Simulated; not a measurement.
CH₆BClSi₂: molecular dynamics (part 1 of 3)

- system: CH₆BClSi₂
- method: UKS PBE-D4/6-31G*

It belongs to a series of runs on one base structure; here: dynamics from the highest image of the converged band. Figures and captions count atoms from 1; the log counts them from 0 in places.

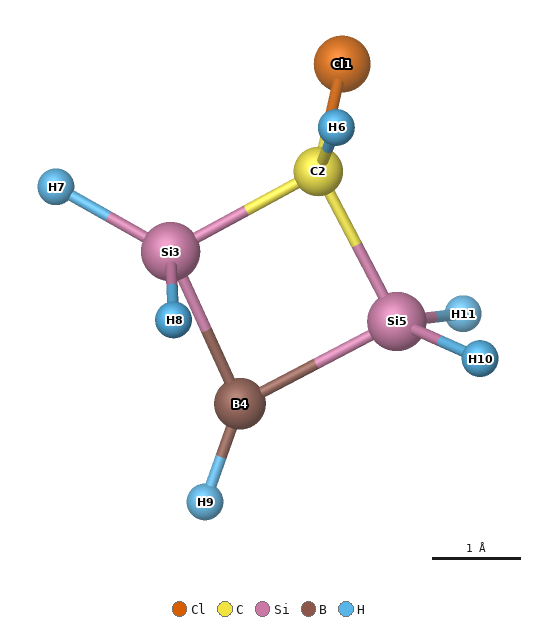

Figure 1. The structure as given in the input (ball-and-stick view, seen at a tilt; atoms are numbered from 1 in the order of the input). Bond lengths as drawn: B–H 1.20 Å, B–Si 1.97 to 2.04 Å, C–Cl 1.82 Å, C–H 1.10 Å, C–Si 1.92 to 1.95 Å and H–Si 1.50 to 1.55 Å.

The input:
```yaml
crystal:
  periodic: [false, false, false]
  atoms:
    - { symbol: Cl, position_ang: [-0.904374, 2.459731, -0.670528] }
    - { symbol: C, position_ang: [0.288181, 1.102326, -0.464181] }
    - { symbol: Si, position_ang: [0.288275, 0.353558, 1.299745] }
    - { symbol: B, position_ang: [-0.518954, -1.354816, 0.75697] }
    - { symbol: Si, position_ang: [-0.346915, -0.614695, -1.137639] }
    - { symbol: H, position_ang: [1.256695, 1.45718, -0.845172] }
    - { symbol: H, position_ang: [0.440137, 1.201524, 2.531721] }
    - { symbol: H, position_ang: [1.506835, -0.590593, 1.160212] }
    - { symbol: H, position_ang: [-0.760402, -2.40488, 1.280657] }
    - { symbol: H, position_ang: [0.536871, -1.247838, -2.178373] }
    - { symbol: H, position_ang: [-1.72095, -0.418595, -1.712712] }
magnetization:
  spin_polarized: true
basis:
  gaussian: { orbitals: "6-31G*" }
hamiltonian:
  xc: pbe
  dispersion: d4
md:
  timestep: 0.5
  n_steps: 200
  ensemble: nve
  temperature: 100.0
  initial_velocities: maxwell_boltzmann
  seed: 9064
```

Launched with:
```bash
dft run input.yaml --threads 2 --pin off --max-ram 3072MiB --backend cpu --events-out ev --progress --plain --runs-dir out
```

Log:
```
Engine: dft, x86_64-unknown-linux-gnu
Functional definition: PBE
  parameter kappa = 0.804
  parameter beta = 0.06672455060314922
  exchange = pbe_x(kappa = kappa, mu = beta*pi^2/3)
  correlation = pbe_c(beta = beta)
1207 factors; their error is unknown
mean field evaluation 1: about -30064.5259 eV, gradient 3.1e1 eV
mean field evaluation 2: about -30052.4283 eV, gradient 5.3e1 eV
mean field evaluation 4: about -30069.5492 eV, gradient 3.0e0 eV
mean field evaluation 8: about -30069.6168 eV, gradient 5.3e-2 eV
mean field evaluation 16: about -30069.5083 eV, gradient 1.3e-4 eV
mean field -30069.50834044 eV, -1105.0340496665 hartree, gradient 2.9e-5 eV, S^2 0.000000; 0 other end points of the search recorded, 0 dependent functions left out
the calculation of the forces begins
reference -30069.50837924 eV, -1105.0340510923 hartree; 31, 31 occupied and 68, 68 virtual orbitals, 1207 factors
md step     0: t =     0.00 fs  T =   100.0 K  F+E_penalty+E_count = -30069.83674787 eV  E_kin = 0.116334 eV  conserved = -30069.72041387 eV  (30 SCF iters)
these checks for a lower state are left out or cut short: starts, cluster_reference, orbital_swaps, neighbouring_geometries, increment
1207 factors; their error is unknown
mean field -30069.50773118 eV, -1105.0340272763 hartree, gradient 8.1e-6 eV, S^2 0.000000; 0 other end points of the search recorded, 0 dependent functions left out
the calculation of the forces begins
reference -30069.50776995 eV, -1105.0340287012 hartree; 31, 31 occupied and 68, 68 virtual orbitals, 1207 factors
md step     1: t =     0.50 fs  T =    99.6 K  F+E_penalty+E_count = -30069.83626088 eV  E_kin = 0.115849 eV  conserved = -30069.72041184 eV  (27 SCF iters)
[... from here on the SCF iterations and repeated set-up lines of each step are left out, up to the last step ...]
md step     2: t =     1.00 fs  T =    98.4 K  F+E_penalty+E_count = -30069.83486273 eV  E_kin = 0.114457 eV  conserved = -30069.72040562 eV  (27 SCF iters)
md step     3: t =     1.50 fs  T =    96.5 K  F+E_penalty+E_count = -30069.83265654 eV  E_kin = 0.112260 eV  conserved = -30069.72039609 eV  (27 SCF iters)
md step     4: t =     2.00 fs  T =    94.0 K  F+E_penalty+E_count = -30069.82979550 eV  E_kin = 0.109411 eV  conserved = -30069.72038495 eV  (27 SCF iters)
md step     5: t =     2.50 fs  T =    91.2 K  F+E_penalty+E_count = -30069.82645543 eV  E_kin = 0.106081 eV  conserved = -30069.72037448 eV  (26 SCF iters)
md step     6: t =     3.00 fs  T =    88.1 K  F+E_penalty+E_count = -30069.82280476 eV  E_kin = 0.102439 eV  conserved = -30069.72036596 eV  (26 SCF iters)
md step     7: t =     3.50 fs  T =    84.8 K  F+E_penalty+E_count = -30069.81898166 eV  E_kin = 0.098621 eV  conserved = -30069.72036027 eV  (26 SCF iters)
md step     8: t =     4.00 fs  T =    81.4 K  F+E_penalty+E_count = -30069.81507963 eV  E_kin = 0.094722 eV  conserved = -30069.72035757 eV  (25 SCF iters)
md step     9: t =     4.50 fs  T =    78.0 K  F+E_penalty+E_count = -30069.81114453 eV  E_kin = 0.090787 eV  conserved = -30069.72035743 eV  (26 SCF iters)
md step    10: t =     5.00 fs  T =    74.6 K  F+E_penalty+E_count = -30069.80718169 eV  E_kin = 0.086823 eV  conserved = -30069.72035885 eV  (26 SCF iters)
md step    11: t =     5.50 fs  T =    71.2 K  F+E_penalty+E_count = -30069.80317051 eV  E_kin = 0.082810 eV  conserved = -30069.72036089 eV  (26 SCF iters)
md step    12: t =     6.00 fs  T =    67.7 K  F+E_penalty+E_count = -30069.79908140 eV  E_kin = 0.078719 eV  conserved = -30069.72036289 eV  (26 SCF iters)
md step    13: t =     6.50 fs  T =    64.1 K  F+E_penalty+E_count = -30069.79489029 eV  E_kin = 0.074527 eV  conserved = -30069.72036331 eV  (26 SCF iters)
md step    14: t =     7.00 fs  T =    60.4 K  F+E_penalty+E_count = -30069.79059307 eV  E_kin = 0.070231 eV  conserved = -30069.72036209 eV  (26 SCF iters)
md step    15: t =     7.50 fs  T =    56.6 K  F+E_penalty+E_count = -30069.78621105 eV  E_kin = 0.065852 eV  conserved = -30069.72035900 eV  (26 SCF iters)
md step    16: t =     8.00 fs  T =    52.8 K  F+E_penalty+E_count = -30069.78179373 eV  E_kin = 0.061440 eV  conserved = -30069.72035413 eV  (26 SCF iters)
md step    17: t =     8.50 fs  T =    49.1 K  F+E_penalty+E_count = -30069.77741724 eV  E_kin = 0.057069 eV  conserved = -30069.72034807 eV  (26 SCF iters)
md step    18: t =     9.00 fs  T =    45.4 K  F+E_penalty+E_count = -30069.77317865 eV  E_kin = 0.052837 eV  conserved = -30069.72034115 eV  (26 SCF iters)
md step    19: t =     9.50 fs  T =    42.0 K  F+E_penalty+E_count = -30069.76918916 eV  E_kin = 0.048855 eV  conserved = -30069.72033391 eV  (26 SCF iters)
md step    20: t =    10.00 fs  T =    38.9 K  F+E_penalty+E_count = -30069.76556487 eV  E_kin = 0.045238 eV  conserved = -30069.72032696 eV  (26 SCF iters)
md step    21: t =    10.50 fs  T =    36.2 K  F+E_penalty+E_count = -30069.76241645 eV  E_kin = 0.042095 eV  conserved = -30069.72032103 eV  (26 SCF iters)
md step    22: t =    11.00 fs  T =    34.0 K  F+E_penalty+E_count = -30069.75983810 eV  E_kin = 0.039521 eV  conserved = -30069.72031676 eV  (32 SCF iters)
md step    23: t =    11.50 fs  T =    32.3 K  F+E_penalty+E_count = -30069.75789727 eV  E_kin = 0.037583 eV  conserved = -30069.72031472 eV  (26 SCF iters)
md step    24: t =    12.00 fs  T =    31.2 K  F+E_penalty+E_count = -30069.75662623 eV  E_kin = 0.036311 eV  conserved = -30069.72031518 eV  (26 SCF iters)
md step    25: t =    12.50 fs  T =    30.7 K  F+E_penalty+E_count = -30069.75601738 eV  E_kin = 0.035699 eV  conserved = -30069.72031817 eV  (26 SCF iters)
md step    26: t =    13.00 fs  T =    30.7 K  F+E_penalty+E_count = -30069.75602363 eV  E_kin = 0.035700 eV  conserved = -30069.72032367 eV  (26 SCF iters)
md step    27: t =    13.50 fs  T =    31.1 K  F+E_penalty+E_count = -30069.75656234 eV  E_kin = 0.036232 eV  conserved = -30069.72033035 eV  (26 SCF iters)
md step    28: t =    14.00 fs  T =    32.0 K  F+E_penalty+E_count = -30069.75752740 eV  E_kin = 0.037190 eV  conserved = -30069.72033770 eV  (26 SCF iters)
md step    29: t =    14.50 fs  T =    33.1 K  F+E_penalty+E_count = -30069.75880129 eV  E_kin = 0.038456 eV  conserved = -30069.72034479 eV  (26 SCF iters)
md step    30: t =    15.00 fs  T =    34.3 K  F+E_penalty+E_count = -30069.76026952 eV  E_kin = 0.039919 eV  conserved = -30069.72035036 eV  (26 SCF iters)
md step    31: t =    15.50 fs  T =    35.7 K  F+E_penalty+E_count = -30069.76183568 eV  E_kin = 0.041481 eV  conserved = -30069.72035470 eV  (26 SCF iters)
md step    32: t =    16.00 fs  T =    37.0 K  F+E_penalty+E_count = -30069.76342879 eV  E_kin = 0.043072 eV  conserved = -30069.72035701 eV  (26 SCF iters)
md step    33: t =    16.50 fs  T =    38.4 K  F+E_penalty+E_count = -30069.76501025 eV  E_kin = 0.044653 eV  conserved = -30069.72035711 eV  (25 SCF iters)
md step    34: t =    17.00 fs  T =    39.7 K  F+E_penalty+E_count = -30069.76657431 eV  E_kin = 0.046218 eV  conserved = -30069.72035581 eV  (26 SCF iters)
md step    35: t =    17.50 fs  T =    41.1 K  F+E_penalty+E_count = -30069.76814143 eV  E_kin = 0.047788 eV  conserved = -30069.72035326 eV  (26 SCF iters)
md step    36: t =    18.00 fs  T =    42.5 K  F+E_penalty+E_count = -30069.76975079 eV  E_kin = 0.049400 eV  conserved = -30069.72035037 eV  (26 SCF iters)
md step    37: t =    18.50 fs  T =    43.9 K  F+E_penalty+E_count = -30069.77144775 eV  E_kin = 0.051100 eV  conserved = -30069.72034780 eV  (26 SCF iters)
md step    38: t =    19.00 fs  T =    45.5 K  F+E_penalty+E_count = -30069.77327198 eV  E_kin = 0.052926 eV  conserved = -30069.72034631 eV  (26 SCF iters)
md step    39: t =    19.50 fs  T =    47.2 K  F+E_penalty+E_count = -30069.77524604 eV  E_kin = 0.054900 eV  conserved = -30069.72034643 eV  (25 SCF iters)
md step    40: t =    20.00 fs  T =    49.0 K  F+E_penalty+E_count = -30069.77736708 eV  E_kin = 0.057019 eV  conserved = -30069.72034838 eV  (26 SCF iters)
md step    41: t =    20.50 fs  T =    50.9 K  F+E_penalty+E_count = -30069.77960304 eV  E_kin = 0.059251 eV  conserved = -30069.72035215 eV  (26 SCF iters)
md step    42: t =    21.00 fs  T =    52.9 K  F+E_penalty+E_count = -30069.78189329 eV  E_kin = 0.061536 eV  conserved = -30069.72035738 eV  (26 SCF iters)
md step    43: t =    21.50 fs  T =    54.8 K  F+E_penalty+E_count = -30069.78415418 eV  E_kin = 0.063791 eV  conserved = -30069.72036349 eV  (26 SCF iters)
md step    44: t =    22.00 fs  T =    56.7 K  F+E_penalty+E_count = -30069.78628831 eV  E_kin = 0.065919 eV  conserved = -30069.72036979 eV  (26 SCF iters)
md step    45: t =    22.50 fs  T =    58.3 K  F+E_penalty+E_count = -30069.78819574 eV  E_kin = 0.067820 eV  conserved = -30069.72037541 eV  (26 SCF iters)
md step    46: t =    23.00 fs  T =    59.7 K  F+E_penalty+E_count = -30069.78978652 eV  E_kin = 0.069407 eV  conserved = -30069.72037978 eV  (26 SCF iters)
md step    47: t =    23.50 fs  T =    60.7 K  F+E_penalty+E_count = -30069.79099138 eV  E_kin = 0.070609 eV  conserved = -30069.72038228 eV  (32 SCF iters)
md step    48: t =    24.00 fs  T =    61.4 K  F+E_penalty+E_count = -30069.79177094 eV  E_kin = 0.071388 eV  conserved = -30069.72038253 eV  (26 SCF iters)
md step    49: t =    24.50 fs  T =    61.7 K  F+E_penalty+E_count = -30069.79212153 eV  E_kin = 0.071741 eV  conserved = -30069.72038047 eV  (26 SCF iters)
md step    50: t =    25.00 fs  T =    61.6 K  F+E_penalty+E_count = -30069.79207673 eV  E_kin = 0.071700 eV  conserved = -30069.72037624 eV  (26 SCF iters)
md step    51: t =    25.50 fs  T =    61.3 K  F+E_penalty+E_count = -30069.79170422 eV  E_kin = 0.071334 eV  conserved = -30069.72037036 eV  (26 SCF iters)
md step    52: t =    26.00 fs  T =    60.8 K  F+E_penalty+E_count = -30069.79109738 eV  E_kin = 0.070734 eV  conserved = -30069.72036366 eV  (26 SCF iters)
md step    53: t =    26.50 fs  T =    60.2 K  F+E_penalty+E_count = -30069.79036189 eV  E_kin = 0.070005 eV  conserved = -30069.72035732 eV  (26 SCF iters)
md step    54: t =    27.00 fs  T =    59.5 K  F+E_penalty+E_count = -30069.78959863 eV  E_kin = 0.069246 eV  conserved = -30069.72035227 eV  (26 SCF iters)
md step    55: t =    27.50 fs  T =    58.9 K  F+E_penalty+E_count = -30069.78888702 eV  E_kin = 0.068537 eV  conserved = -30069.72034963 eV  (26 SCF iters)
md step    56: t =    28.00 fs  T =    58.4 K  F+E_penalty+E_count = -30069.78826990 eV  E_kin = 0.067920 eV  conserved = -30069.72034965 eV  (26 SCF iters)
md step    57: t =    28.50 fs  T =    57.9 K  F+E_penalty+E_count = -30069.78774652 eV  E_kin = 0.067394 eV  conserved = -30069.72035239 eV  (26 SCF iters)
md step    58: t =    29.00 fs  T =    57.5 K  F+E_penalty+E_count = -30069.78727299 eV  E_kin = 0.066916 eV  conserved = -30069.72035720 eV  (26 SCF iters)
md step    59: t =    29.50 fs  T =    57.1 K  F+E_penalty+E_count = -30069.78677234 eV  E_kin = 0.066409 eV  conserved = -30069.72036286 eV  (26 SCF iters)
md step    60: t =    30.00 fs  T =    56.5 K  F+E_penalty+E_count = -30069.78615220 eV  E_kin = 0.065784 eV  conserved = -30069.72036821 eV  (26 SCF iters)
md step    61: t =    30.50 fs  T =    55.8 K  F+E_penalty+E_count = -30069.78532525 eV  E_kin = 0.064954 eV  conserved = -30069.72037168 eV  (26 SCF iters)
md step    62: t =    31.00 fs  T =    54.9 K  F+E_penalty+E_count = -30069.78423101 eV  E_kin = 0.063858 eV  conserved = -30069.72037268 eV  (26 SCF iters)
md step    63: t =    31.50 fs  T =    53.7 K  F+E_penalty+E_count = -30069.78285070 eV  E_kin = 0.062480 eV  conserved = -30069.72037052 eV  (26 SCF iters)
md step    64: t =    32.00 fs  T =    52.3 K  F+E_penalty+E_count = -30069.78121639 eV  E_kin = 0.060851 eV  conserved = -30069.72036531 eV  (26 SCF iters)
md step    65: t =    32.50 fs  T =    50.8 K  F+E_penalty+E_count = -30069.77940951 eV  E_kin = 0.059052 eV  conserved = -30069.72035760 eV  (26 SCF iters)
md step    66: t =    33.00 fs  T =    49.2 K  F+E_penalty+E_count = -30069.77755057 eV  E_kin = 0.057202 eV  conserved = -30069.72034865 eV  (26 SCF iters)
md step    67: t =    33.50 fs  T =    47.7 K  F+E_penalty+E_count = -30069.77578036 eV  E_kin = 0.055440 eV  conserved = -30069.72033991 eV  (26 SCF iters)
md step    68: t =    34.00 fs  T =    46.3 K  F+E_penalty+E_count = -30069.77423694 eV  E_kin = 0.053904 eV  conserved = -30069.72033283 eV  (26 SCF iters)
md step    69: t =    34.50 fs  T =    45.3 K  F+E_penalty+E_count = -30069.77303217 eV  E_kin = 0.052704 eV  conserved = -30069.72032864 eV  (26 SCF iters)
md step    70: t =    35.00 fs  T =    44.6 K  F+E_penalty+E_count = -30069.77223238 eV  E_kin = 0.051904 eV  conserved = -30069.72032806 eV  (26 SCF iters)
md step    71: t =    35.50 fs  T =    44.3 K  F+E_penalty+E_count = -30069.77184730 eV  E_kin = 0.051516 eV  conserved = -30069.72033106 eV  (26 SCF iters)
md step    72: t =    36.00 fs  T =    44.3 K  F+E_penalty+E_count = -30069.77182990 eV  E_kin = 0.051493 eV  conserved = -30069.72033698 eV  (31 SCF iters)
md step    73: t =    36.50 fs  T =    44.5 K  F+E_penalty+E_count = -30069.77208704 eV  E_kin = 0.051742 eV  conserved = -30069.72034473 eV  (26 SCF iters)
md step    74: t =    37.00 fs  T =    44.8 K  F+E_penalty+E_count = -30069.77249829 eV  E_kin = 0.052146 eV  conserved = -30069.72035272 eV  (26 SCF iters)
md step    75: t =    37.50 fs  T =    45.2 K  F+E_penalty+E_count = -30069.77293960 eV  E_kin = 0.052580 eV  conserved = -30069.72035930 eV  (26 SCF iters)
md step    76: t =    38.00 fs  T =    45.5 K  F+E_penalty+E_count = -30069.77330666 eV  E_kin = 0.052943 eV  conserved = -30069.72036366 eV  (27 SCF iters)
md step    77: t =    38.50 fs  T =    45.7 K  F+E_penalty+E_count = -30069.77353140 eV  E_kin = 0.053166 eV  conserved = -30069.72036513 eV  (26 SCF iters)
md step    78: t =    39.00 fs  T =    45.8 K  F+E_penalty+E_count = -30069.77359116 eV  E_kin = 0.053227 eV  conserved = -30069.72036371 eV  (26 SCF iters)
md step    79: t =    39.50 fs  T =    45.7 K  F+E_penalty+E_count = -30069.77350800 eV  E_kin = 0.053148 eV  conserved = -30069.72036014 eV  (26 SCF iters)
md step    80: t =    40.00 fs  T =    45.5 K  F+E_penalty+E_count = -30069.77333871 eV  E_kin = 0.052983 eV  conserved = -30069.72035532 eV  (26 SCF iters)
md step    81: t =    40.50 fs  T =    45.4 K  F+E_penalty+E_count = -30069.77315981 eV  E_kin = 0.052810 eV  conserved = -30069.72035028 eV  (26 SCF iters)
md step    82: t =    41.00 fs  T =    45.3 K  F+E_penalty+E_count = -30069.77305041 eV  E_kin = 0.052704 eV  conserved = -30069.72034630 eV  (26 SCF iters)
md step    83: t =    41.50 fs  T =    45.3 K  F+E_penalty+E_count = -30069.77307551 eV  E_kin = 0.052732 eV  conserved = -30069.72034371 eV  (26 SCF iters)
md step    84: t =    42.00 fs  T =    45.5 K  F+E_penalty+E_count = -30069.77327602 eV  E_kin = 0.052933 eV  conserved = -30069.72034297 eV  (26 SCF iters)
md step    85: t =    42.50 fs  T =    45.8 K  F+E_penalty+E_count = -30069.77366329 eV  E_kin = 0.053319 eV  conserved = -30069.72034400 eV  (26 SCF iters)
md step    86: t =    43.00 fs  T =    46.3 K  F+E_penalty+E_count = -30069.77422070 eV  E_kin = 0.053874 eV  conserved = -30069.72034637 eV  (26 SCF iters)
md step    87: t =    43.50 fs  T =    46.9 K  F+E_penalty+E_count = -30069.77491042 eV  E_kin = 0.054561 eV  conserved = -30069.72034948 eV  (26 SCF iters)
md step    88: t =    44.00 fs  T =    47.6 K  F+E_penalty+E_count = -30069.77568281 eV  E_kin = 0.055330 eV  conserved = -30069.72035266 eV  (26 SCF iters)
```

Timing: the PBE-D4/6-31G* dynamics run behind this (11 atoms in its input) took 8 min on 2 threads of Intel Xeon Platinum 8488C (Sapphire Rapids), with a peak memory of 0.2 GiB. The host was shared with other jobs. The program was a development build.
